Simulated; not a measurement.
## Molecular dynamics, with input and output: C2H7BOSi (part 1 of 3)

System: C2H7BOSi.
Method: RKS PBE-D4/def2-mTZVP.

It belongs to a series of runs on one base structure; here: dynamics from the highest image of the converged band.

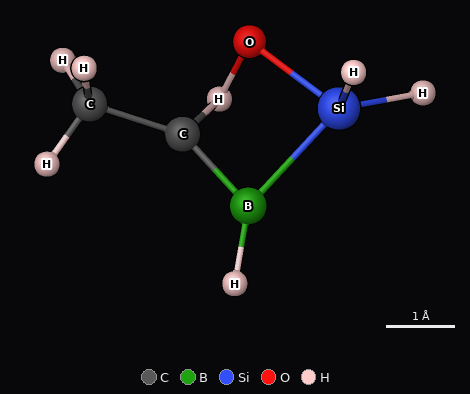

**Figure 1.** The structure as given in the input (ball-and-stick view, seen on its broad side).

Input:
```yaml
crystal:
  periodic: [false, false, false]
  atoms:
    - { symbol: C, position_ang: [-1.623437, 0.797758, -0.221459] }
    - { symbol: C, position_ang: [-0.458386, -0.114324, -0.184796] }
    - { symbol: B, position_ang: [0.087451, -1.339752, 0.428817] }
    - { symbol: Si, position_ang: [1.846506, -0.417263, 0.365086] }
    - { symbol: O, position_ang: [0.961673, 0.764649, -0.628349] }
    - { symbol: H, position_ang: [-1.566006, 1.545888, 0.585813] }
    - { symbol: H, position_ang: [-2.527247, 0.191897, -0.049463] }
    - { symbol: H, position_ang: [-1.739275, 1.330442, -1.176779] }
    - { symbol: H, position_ang: [0.288479, -0.066264, -1.251921] }
    - { symbol: H, position_ang: [-0.502875, -2.29368, 0.838715] }
    - { symbol: H, position_ang: [2.165452, 0.341208, 1.617714] }
    - { symbol: H, position_ang: [3.144464, -0.795859, -0.289277] }
basis:
  gaussian: { orbitals: def2-mTZVP }
hamiltonian:
  xc: pbe
  dispersion: d4
md:
  timestep: 0.5
  n_steps: 200
  ensemble: nve
  temperature: 300.0
  initial_velocities: maxwell_boltzmann
  seed: 7606
```

Machine: 2 threads of Arm Neoverse N1, 16 GiB of memory available, shared host.

Launch command:
```bash
dft run input.yaml --threads 2 --pin off --max-ram 3072MiB --backend cpu --events-out ev --progress --plain --runs-dir out
```

What the program printed:
```
Engine: dft, aarch64-unknown-linux-gnu
Functional definition: PBE
  parameter kappa = 0.804
  parameter beta = 0.06672455060314922
  exchange = pbe_x(kappa = kappa, mu = beta*pi^2/3)
  correlation = pbe_c(beta = beta)
1216 factors; their error is unknown
mean field evaluation 1: about -12765.7243 eV, gradient 7.0e1 eV
mean field evaluation 2: about -12730.4803 eV, gradient 1.3e2 eV
mean field evaluation 4: about -12776.1566 eV, gradient 2.4e1 eV
mean field evaluation 8: about -12777.4052 eV, gradient 2.2e-1 eV
mean field evaluation 16: about -12777.3631 eV, gradient 3.6e-3 eV
mean field -12777.36313455 eV, -469.5594343870 hartree, gradient 2.7e-5 eV, S^2 0.000000; 0 other end points of the search recorded, 0 dependent functions left out
the calculation of the forces begins
reference -12777.36318322 eV, -469.5594361754 hartree; 23, 23 occupied and 101, 101 virtual orbitals, 1216 factors
md step     0: t =     0.00 fs  T =   300.0 K  F+E_penalty+E_count = -12777.60580823 eV  E_kin = 0.387780 eV  conserved = -12777.21802823 eV  (31 SCF iters)
these checks for a lower state are left out or cut short: starts, cluster_reference, orbital_swaps, neighbouring_geometries, increment
1216 factors; their error is unknown
mean field -12777.36054335 eV, -469.5593391620 hartree, gradient 2.3e-5 eV, S^2 0.000000; 0 other end points of the search recorded, 0 dependent functions left out
the calculation of the forces begins
reference -12777.36059205 eV, -469.5593409519 hartree; 23, 23 occupied and 101, 101 virtual orbitals, 1216 factors
md step     1: t =     0.50 fs  T =   298.0 K  F+E_penalty+E_count = -12777.60319933 eV  E_kin = 0.385222 eV  conserved = -12777.21797711 eV  (33 SCF iters, 3 dispersion substeps)
[... from here on the SCF iterations and repeated set-up lines of each step are left out, up to the last step ...]
md step     2: t =     1.00 fs  T =   292.3 K  F+E_penalty+E_count = -12777.59568590 eV  E_kin = 0.377833 eV  conserved = -12777.21785244 eV  (33 SCF iters, 3 dispersion substeps)
md step     3: t =     1.50 fs  T =   284.3 K  F+E_penalty+E_count = -12777.58522689 eV  E_kin = 0.367547 eV  conserved = -12777.21768017 eV  (34 SCF iters, 3 dispersion substeps)
md step     4: t =     2.00 fs  T =   276.2 K  F+E_penalty+E_count = -12777.57455003 eV  E_kin = 0.357059 eV  conserved = -12777.21749129 eV  (34 SCF iters, 3 dispersion substeps)
md step     5: t =     2.50 fs  T =   270.3 K  F+E_penalty+E_count = -12777.56666541 eV  E_kin = 0.349351 eV  conserved = -12777.21731460 eV  (34 SCF iters, 3 dispersion substeps)
md step     6: t =     3.00 fs  T =   268.6 K  F+E_penalty+E_count = -12777.56441022 eV  E_kin = 0.347239 eV  conserved = -12777.21717159 eV  (34 SCF iters, 3 dispersion substeps)
md step     7: t =     3.50 fs  T =   273.1 K  F+E_penalty+E_count = -12777.57010962 eV  E_kin = 0.353036 eV  conserved = -12777.21707361 eV  (34 SCF iters, 3 dispersion substeps)
md step     8: t =     4.00 fs  T =   285.0 K  F+E_penalty+E_count = -12777.58540414 eV  E_kin = 0.368383 eV  conserved = -12777.21702075 eV  (34 SCF iters, 3 dispersion substeps)
md step     9: t =     4.50 fs  T =   305.0 K  F+E_penalty+E_count = -12777.61125688 eV  E_kin = 0.394253 eV  conserved = -12777.21700393 eV  (34 SCF iters, 3 dispersion substeps)
md step    10: t =     5.00 fs  T =   333.5 K  F+E_penalty+E_count = -12777.64811208 eV  E_kin = 0.431103 eV  conserved = -12777.21700935 eV  (34 SCF iters, 3 dispersion substeps)
md step    11: t =     5.50 fs  T =   370.7 K  F+E_penalty+E_count = -12777.69613877 eV  E_kin = 0.479115 eV  conserved = -12777.21702339 eV  (33 SCF iters, 3 dispersion substeps)
md step    12: t =     6.00 fs  T =   416.5 K  F+E_penalty+E_count = -12777.75547022 eV  E_kin = 0.538432 eV  conserved = -12777.21703830 eV  (33 SCF iters, 3 dispersion substeps)
md step    13: t =     6.50 fs  T =   471.4 K  F+E_penalty+E_count = -12777.82634270 eV  E_kin = 0.609286 eV  conserved = -12777.21705631 eV  (33 SCF iters, 3 dispersion substeps)
md step    14: t =     7.00 fs  T =   535.3 K  F+E_penalty+E_count = -12777.90906471 eV  E_kin = 0.691976 eV  conserved = -12777.21708915 eV  (33 SCF iters, 3 dispersion substeps)
md step    15: t =     7.50 fs  T =   608.6 K  F+E_penalty+E_count = -12778.00381056 eV  E_kin = 0.786656 eV  conserved = -12777.21715453 eV  (33 SCF iters, 3 dispersion substeps)
md step    16: t =     8.00 fs  T =   690.9 K  F+E_penalty+E_count = -12778.11029136 eV  E_kin = 0.893019 eV  conserved = -12777.21727239 eV  (33 SCF iters, 3 dispersion substeps)
md step    17: t =     8.50 fs  T =   781.3 K  F+E_penalty+E_count = -12778.22737391 eV  E_kin = 1.009908 eV  conserved = -12777.21746594 eV  (32 SCF iters, 3 dispersion substeps)
md step    18: t =     9.00 fs  T =   878.0 K  F+E_penalty+E_count = -12778.35267038 eV  E_kin = 1.134903 eV  conserved = -12777.21776704 eV  (53 SCF iters, 3 dispersion substeps)
md step    19: t =     9.50 fs  T =   977.8 K  F+E_penalty+E_count = -12778.48208478 eV  E_kin = 1.263874 eV  conserved = -12777.21821040 eV  (31 SCF iters, 3 dispersion substeps)
md step    20: t =    10.00 fs  T =  1075.8 K  F+E_penalty+E_count = -12778.60943074 eV  E_kin = 1.390623 eV  conserved = -12777.21880730 eV  (32 SCF iters, 3 dispersion substeps)
md step    21: t =    10.50 fs  T =  1165.8 K  F+E_penalty+E_count = -12778.72646961 eV  E_kin = 1.506962 eV  conserved = -12777.21950731 eV  (32 SCF iters, 3 dispersion substeps)
md step    22: t =    11.00 fs  T =  1240.6 K  F+E_penalty+E_count = -12778.82380795 eV  E_kin = 1.603626 eV  conserved = -12777.22018167 eV  (32 SCF iters, 3 dispersion substeps)
md step    23: t =    11.50 fs  T =  1293.6 K  F+E_penalty+E_count = -12778.89274216 eV  E_kin = 1.672071 eV  conserved = -12777.22067125 eV  (32 SCF iters, 5 dispersion substeps)
md step    24: t =    12.00 fs  T =  1320.2 K  F+E_penalty+E_count = -12778.92736722 eV  E_kin = 1.706497 eV  conserved = -12777.22087044 eV  (32 SCF iters, 5 dispersion substeps)
md step    25: t =    12.50 fs  T =  1319.2 K  F+E_penalty+E_count = -12778.92590722 eV  E_kin = 1.705138 eV  conserved = -12777.22076907 eV  (32 SCF iters, 5 dispersion substeps)
md step    26: t =    13.00 fs  T =  1292.2 K  F+E_penalty+E_count = -12778.89075435 eV  E_kin = 1.670319 eV  conserved = -12777.22043561 eV  (32 SCF iters, 5 dispersion substeps)
md step    27: t =    13.50 fs  T =  1243.6 K  F+E_penalty+E_count = -12778.82742848 eV  E_kin = 1.607448 eV  conserved = -12777.21998001 eV  (32 SCF iters, 5 dispersion substeps)
md step    28: t =    14.00 fs  T =  1178.7 K  F+E_penalty+E_count = -12778.74302785 eV  E_kin = 1.523526 eV  conserved = -12777.21950228 eV  (32 SCF iters, 5 dispersion substeps)
md step    29: t =    14.50 fs  T =  1103.0 K  F+E_penalty+E_count = -12778.64481648 eV  E_kin = 1.425747 eV  conserved = -12777.21906996 eV  (32 SCF iters, 5 dispersion substeps)
md step    30: t =    15.00 fs  T =  1021.6 K  F+E_penalty+E_count = -12778.53926566 eV  E_kin = 1.320547 eV  conserved = -12777.21871875 eV  (33 SCF iters, 5 dispersion substeps)
md step    31: t =    15.50 fs  T =   938.5 K  F+E_penalty+E_count = -12778.43155699 eV  E_kin = 1.213101 eV  conserved = -12777.21845592 eV  (34 SCF iters, 5 dispersion substeps)
md step    32: t =    16.00 fs  T =   856.6 K  F+E_penalty+E_count = -12778.32548237 eV  E_kin = 1.107216 eV  conserved = -12777.21826620 eV  (34 SCF iters, 5 dispersion substeps)
md step    33: t =    16.50 fs  T =   777.9 K  F+E_penalty+E_count = -12778.22369168 eV  E_kin = 1.005576 eV  conserved = -12777.21811561 eV  (33 SCF iters, 5 dispersion substeps)
md step    34: t =    17.00 fs  T =   704.2 K  F+E_penalty+E_count = -12778.12824650 eV  E_kin = 0.910277 eV  conserved = -12777.21796966 eV  (33 SCF iters, 5 dispersion substeps)
md step    35: t =    17.50 fs  T =   637.0 K  F+E_penalty+E_count = -12778.04122069 eV  E_kin = 0.823418 eV  conserved = -12777.21780311 eV  (33 SCF iters, 5 dispersion substeps)
md step    36: t =    18.00 fs  T =   578.3 K  F+E_penalty+E_count = -12777.96513087 eV  E_kin = 0.747520 eV  conserved = -12777.21761038 eV  (34 SCF iters, 5 dispersion substeps)
md step    37: t =    18.50 fs  T =   530.4 K  F+E_penalty+E_count = -12777.90302355 eV  E_kin = 0.685615 eV  conserved = -12777.21740833 eV  (33 SCF iters, 5 dispersion substeps)
md step    38: t =    19.00 fs  T =   495.9 K  F+E_penalty+E_count = -12777.85820791 eV  E_kin = 0.640973 eV  conserved = -12777.21723456 eV  (33 SCF iters, 5 dispersion substeps)
md step    39: t =    19.50 fs  T =   477.0 K  F+E_penalty+E_count = -12777.83364756 eV  E_kin = 0.616510 eV  conserved = -12777.21713794 eV  (33 SCF iters, 5 dispersion substeps)
md step    40: t =    20.00 fs  T =   475.0 K  F+E_penalty+E_count = -12777.83110802 eV  E_kin = 0.613941 eV  conserved = -12777.21716724 eV  (32 SCF iters, 5 dispersion substeps)
md step    41: t =    20.50 fs  T =   489.7 K  F+E_penalty+E_count = -12777.85033549 eV  E_kin = 0.632974 eV  conserved = -12777.21736118 eV  (34 SCF iters, 5 dispersion substeps)
md step    42: t =    21.00 fs  T =   518.9 K  F+E_penalty+E_count = -12777.88853505 eV  E_kin = 0.670784 eV  conserved = -12777.21775103 eV  (34 SCF iters, 5 dispersion substeps)
md step    43: t =    21.50 fs  T =   558.4 K  F+E_penalty+E_count = -12777.94009529 eV  E_kin = 0.721734 eV  conserved = -12777.21836134 eV  (33 SCF iters, 5 dispersion substeps)
md step    44: t =    22.00 fs  T =   601.4 K  F+E_penalty+E_count = -12777.99649245 eV  E_kin = 0.777313 eV  conserved = -12777.21917900 eV  (33 SCF iters, 5 dispersion substeps)
md step    45: t =    22.50 fs  T =   639.6 K  F+E_penalty+E_count = -12778.04684780 eV  E_kin = 0.826781 eV  conserved = -12777.22006637 eV  (32 SCF iters, 5 dispersion substeps)
md step    46: t =    23.00 fs  T =   665.1 K  F+E_penalty+E_count = -12778.08040008 eV  E_kin = 0.859765 eV  conserved = -12777.22063544 eV  (31 SCF iters, 5 dispersion substeps)
md step    47: t =    23.50 fs  T =   674.8 K  F+E_penalty+E_count = -12778.09247968 eV  E_kin = 0.872247 eV  conserved = -12777.22023260 eV  (32 SCF iters, 5 dispersion substeps)
md step    48: t =    24.00 fs  T =   677.1 K  F+E_penalty+E_count = -12778.09353489 eV  E_kin = 0.875161 eV  conserved = -12777.21837417 eV  (32 SCF iters, 5 dispersion substeps)
md step    49: t =    24.50 fs  T =   695.2 K  F+E_penalty+E_count = -12778.11437308 eV  E_kin = 0.898668 eV  conserved = -12777.21570510 eV  (32 SCF iters, 5 dispersion substeps)
md step    50: t =    25.00 fs  T =   758.6 K  F+E_penalty+E_count = -12778.19487013 eV  E_kin = 0.980506 eV  conserved = -12777.21436429 eV  (32 SCF iters, 5 dispersion substeps)
md step    51: t =    25.50 fs  T =   880.0 K  F+E_penalty+E_count = -12778.35365644 eV  E_kin = 1.137496 eV  conserved = -12777.21616079 eV  (52 SCF iters, 5 dispersion substeps)
md step    52: t =    26.00 fs  T =  1039.9 K  F+E_penalty+E_count = -12778.56445646 eV  E_kin = 1.344236 eV  conserved = -12777.22022024 eV  (32 SCF iters, 5 dispersion substeps)
md step    53: t =    26.50 fs  T =  1195.0 K  F+E_penalty+E_count = -12778.76854119 eV  E_kin = 1.544696 eV  conserved = -12777.22384544 eV  (32 SCF iters, 5 dispersion substeps)
md step    54: t =    27.00 fs  T =  1304.5 K  F+E_penalty+E_count = -12778.91156237 eV  E_kin = 1.686227 eV  conserved = -12777.22533544 eV  (32 SCF iters, 5 dispersion substeps)
md step    55: t =    27.50 fs  T =  1348.7 K  F+E_penalty+E_count = -12778.96814091 eV  E_kin = 1.743293 eV  conserved = -12777.22484780 eV  (32 SCF iters, 5 dispersion substeps)
md step    56: t =    28.00 fs  T =  1329.1 K  F+E_penalty+E_count = -12778.94129498 eV  E_kin = 1.717939 eV  conserved = -12777.22335592 eV  (32 SCF iters, 5 dispersion substeps)
md step    57: t =    28.50 fs  T =  1259.4 K  F+E_penalty+E_count = -12778.84956881 eV  E_kin = 1.627892 eV  conserved = -12777.22167689 eV  (32 SCF iters, 5 dispersion substeps)
md step    58: t =    29.00 fs  T =  1156.8 K  F+E_penalty+E_count = -12778.71551094 eV  E_kin = 1.495290 eV  conserved = -12777.22022045 eV  (32 SCF iters, 5 dispersion substeps)
md step    59: t =    29.50 fs  T =  1037.3 K  F+E_penalty+E_count = -12778.55989835 eV  E_kin = 1.340788 eV  conserved = -12777.21911008 eV  (32 SCF iters, 5 dispersion substeps)
md step    60: t =    30.00 fs  T =   913.7 K  F+E_penalty+E_count = -12778.39937186 eV  E_kin = 1.181034 eV  conserved = -12777.21833787 eV  (32 SCF iters, 5 dispersion substeps)
md step    61: t =    30.50 fs  T =   792.9 K  F+E_penalty+E_count = -12778.24271152 eV  E_kin = 1.024920 eV  conserved = -12777.21779123 eV  (32 SCF iters, 5 dispersion substeps)
md step    62: t =    31.00 fs  T =   679.3 K  F+E_penalty+E_count = -12778.09545177 eV  E_kin = 0.878008 eV  conserved = -12777.21744412 eV  (32 SCF iters, 5 dispersion substeps)
md step    63: t =    31.50 fs  T =   577.3 K  F+E_penalty+E_count = -12777.96342815 eV  E_kin = 0.746157 eV  conserved = -12777.21727092 eV  (32 SCF iters, 5 dispersion substeps)
md step    64: t =    32.00 fs  T =   489.2 K  F+E_penalty+E_count = -12777.84951670 eV  E_kin = 0.632320 eV  conserved = -12777.21719641 eV  (32 SCF iters, 5 dispersion substeps)
md step    65: t =    32.50 fs  T =   415.9 K  F+E_penalty+E_count = -12777.75469526 eV  E_kin = 0.537540 eV  conserved = -12777.21715565 eV  (33 SCF iters, 5 dispersion substeps)
md step    66: t =    33.00 fs  T =   357.7 K  F+E_penalty+E_count = -12777.67949601 eV  E_kin = 0.462394 eV  conserved = -12777.21710225 eV  (33 SCF iters, 5 dispersion substeps)
md step    67: t =    33.50 fs  T =   315.4 K  F+E_penalty+E_count = -12777.62473202 eV  E_kin = 0.407722 eV  conserved = -12777.21701051 eV  (33 SCF iters, 5 dispersion substeps)
md step    68: t =    34.00 fs  T =   290.1 K  F+E_penalty+E_count = -12777.59182646 eV  E_kin = 0.374949 eV  conserved = -12777.21687782 eV  (33 SCF iters, 5 dispersion substeps)
md step    69: t =    34.50 fs  T =   283.2 K  F+E_penalty+E_count = -12777.58282348 eV  E_kin = 0.366103 eV  conserved = -12777.21672081 eV  (33 SCF iters, 5 dispersion substeps)
md step    70: t =    35.00 fs  T =   296.7 K  F+E_penalty+E_count = -12777.60012297 eV  E_kin = 0.383554 eV  conserved = -12777.21656921 eV  (33 SCF iters, 5 dispersion substeps)
md step    71: t =    35.50 fs  T =   332.3 K  F+E_penalty+E_count = -12777.64604499 eV  E_kin = 0.429583 eV  conserved = -12777.21646174 eV  (33 SCF iters, 5 dispersion substeps)
md step    72: t =    36.00 fs  T =   391.3 K  F+E_penalty+E_count = -12777.72227239 eV  E_kin = 0.505824 eV  conserved = -12777.21644808 eV  (33 SCF iters, 5 dispersion substeps)
md step    73: t =    36.50 fs  T =   473.5 K  F+E_penalty+E_count = -12777.82869272 eV  E_kin = 0.612088 eV  conserved = -12777.21660448 eV  (33 SCF iters, 5 dispersion substeps)
md step    74: t =    37.00 fs  T =   576.2 K  F+E_penalty+E_count = -12777.96180730 eV  E_kin = 0.744784 eV  conserved = -12777.21702348 eV  (33 SCF iters, 5 dispersion substeps)
md step    75: t =    37.50 fs  T =   696.5 K  F+E_penalty+E_count = -12778.11811469 eV  E_kin = 0.900313 eV  conserved = -12777.21780153 eV  (32 SCF iters, 5 dispersion substeps)
md step    76: t =    38.00 fs  T =   827.8 K  F+E_penalty+E_count = -12778.28920953 eV  E_kin = 1.070033 eV  conserved = -12777.21917627 eV  (32 SCF iters, 5 dispersion substeps)
md step    77: t =    38.50 fs  T =   953.7 K  F+E_penalty+E_count = -12778.45410871 eV  E_kin = 1.232722 eV  conserved = -12777.22138640 eV  (32 SCF iters, 5 dispersion substeps)
md step    78: t =    39.00 fs  T =  1050.1 K  F+E_penalty+E_count = -12778.58185561 eV  E_kin = 1.357393 eV  conserved = -12777.22446222 eV  (32 SCF iters, 5 dispersion substeps)
md step    79: t =    39.50 fs  T =  1086.9 K  F+E_penalty+E_count = -12778.63264076 eV  E_kin = 1.404908 eV  conserved = -12777.22773254 eV  (32 SCF iters, 5 dispersion substeps)
md step    80: t =    40.00 fs  T =  1037.0 K  F+E_penalty+E_count = -12778.56947493 eV  E_kin = 1.340477 eV  conserved = -12777.22899806 eV  (32 SCF iters, 5 dispersion substeps)
md step    81: t =    40.50 fs  T =   902.4 K  F+E_penalty+E_count = -12778.39121656 eV  E_kin = 1.166379 eV  conserved = -12777.22483729 eV  (32 SCF iters, 5 dispersion substeps)
md step    82: t =    41.00 fs  T =   744.0 K  F+E_penalty+E_count = -12778.17665706 eV  E_kin = 0.961659 eV  conserved = -12777.21499847 eV  (32 SCF iters, 5 dispersion substeps)
md step    83: t =    41.50 fs  T =   671.5 K  F+E_penalty+E_count = -12778.07582507 eV  E_kin = 0.867961 eV  conserved = -12777.20786407 eV  (32 SCF iters, 5 dispersion substeps)
md step    84: t =    42.00 fs  T =   756.3 K  F+E_penalty+E_count = -12778.18972850 eV  E_kin = 0.977560 eV  conserved = -12777.21216857 eV  (52 SCF iters, 5 dispersion substeps)
md step    85: t =    42.50 fs  T =   955.2 K  F+E_penalty+E_count = -12778.45747136 eV  E_kin = 1.234703 eV  conserved = -12777.22276848 eV  (32 SCF iters, 5 dispersion substeps)
md step    86: t =    43.00 fs  T =  1155.2 K  F+E_penalty+E_count = -12778.72250997 eV  E_kin = 1.493252 eV  conserved = -12777.22925773 eV  (32 SCF iters, 5 dispersion substeps)
md step    87: t =    43.50 fs  T =  1272.9 K  F+E_penalty+E_count = -12778.87473012 eV  E_kin = 1.645348 eV  conserved = -12777.22938207 eV  (32 SCF iters, 5 dispersion substeps)
md step    88: t =    44.00 fs  T =  1289.6 K  F+E_penalty+E_count = -12778.89335994 eV  E_kin = 1.666994 eV  conserved = -12777.22636572 eV  (32 SCF iters, 5 dispersion substeps)
md step    89: t =    44.50 fs  T =  1226.8 K  F+E_penalty+E_count = -12778.80885611 eV  E_kin = 1.585810 eV  conserved = -12777.22304580 eV  (32 SCF iters, 5 dispersion substeps)
md step    90: t =    45.00 fs  T =  1115.5 K  F+E_penalty+E_count = -12778.66239805 eV  E_kin = 1.441885 eV  conserved = -12777.22051284 eV  (32 SCF iters, 5 dispersion substeps)
md step    91: t =    45.50 fs  T =   982.4 K  F+E_penalty+E_count = -12778.48864652 eV  E_kin = 1.269786 eV  conserved = -12777.21886046 eV  (32 SCF iters, 5 dispersion substeps)
md step    92: t =    46.00 fs  T =   846.7 K  F+E_penalty+E_count = -12778.31226336 eV  E_kin = 1.094394 eV  conserved = -12777.21786949 eV  (32 SCF iters, 5 dispersion substeps)
md step    93: t =    46.50 fs  T =   715.3 K  F+E_penalty+E_count = -12778.14181731 eV  E_kin = 0.924557 eV  conserved = -12777.21726055 eV  (32 SCF iters, 5 dispersion substeps)
md step    94: t =    47.00 fs  T =   594.5 K  F+E_penalty+E_count = -12777.98534188 eV  E_kin = 0.768413 eV  conserved = -12777.21692896 eV  (32 SCF iters, 5 dispersion substeps)
md step    95: t =    47.50 fs  T =   488.9 K  F+E_penalty+E_count = -12777.84870745 eV  E_kin = 0.631942 eV  conserved = -12777.21676500 eV  (32 SCF iters, 5 dispersion substeps)
md step    96: t =    48.00 fs  T =   400.3 K  F+E_penalty+E_count = -12777.73411434 eV  E_kin = 0.517403 eV  conserved = -12777.21671148 eV  (34 SCF iters, 5 dispersion substeps)
md step    97: t =    48.50 fs  T =   329.4 K  F+E_penalty+E_count = -12777.64251590 eV  E_kin = 0.425780 eV  conserved = -12777.21673554 eV  (33 SCF iters, 5 dispersion substeps)
md step    98: t =    49.00 fs  T =   276.1 K  F+E_penalty+E_count = -12777.57371108 eV  E_kin = 0.356907 eV  conserved = -12777.21680437 eV  (33 SCF iters, 5 dispersion substeps)
md step    99: t =    49.50 fs  T =   239.7 K  F+E_penalty+E_count = -12777.52671836 eV  E_kin = 0.309832 eV  conserved = -12777.21688630 eV  (33 SCF iters, 5 dispersion substeps)
md step   100: t =    50.00 fs  T =   219.2 K  F+E_penalty+E_count = -12777.50030059 eV  E_kin = 0.283348 eV  conserved = -12777.21695224 eV  (34 SCF iters, 5 dispersion substeps)
md step   101: t =    50.50 fs  T =   213.9 K  F+E_penalty+E_count = -12777.49344735 eV  E_kin = 0.276468 eV  conserved = -12777.21697895 eV  (33 SCF iters, 5 dispersion substeps)
```

Time and hardware: the PBE-D4/def2-mTZVP dynamics run behind this (12 atoms in its input) needed 14 min of wall time on 2 threads of Arm Neoverse N1. The machine was shared, and the program was a development build.
